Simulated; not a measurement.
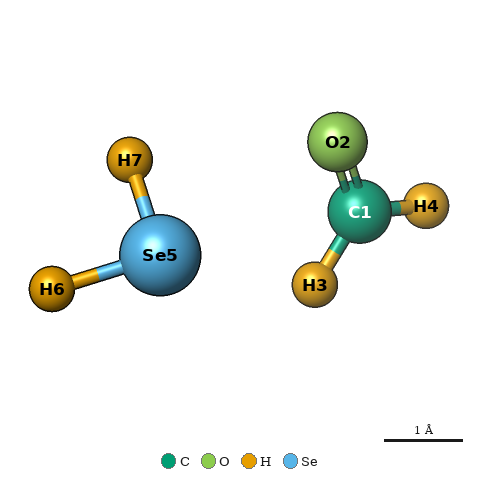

The picture comes from a calculation with the program.

Numbered structure. Geometry: a pair of rigid molecules at a changed separation.

List the bonds and their lengths.

```tsv
bond	length (Å)	order
C1–O2	1.197	double
C1–H3	1.107	single
C1–H4	1.108	single
Se5–H6	1.469	single
Se5–H7	1.464	single
```

The PBE-D4/def2-TZVPPD run behind this (7 atoms in its input) needed 1.3 s of wall time on 4 threads of Intel Xeon Platinum 8259CL. The host was shared with other jobs. The program was a development build.
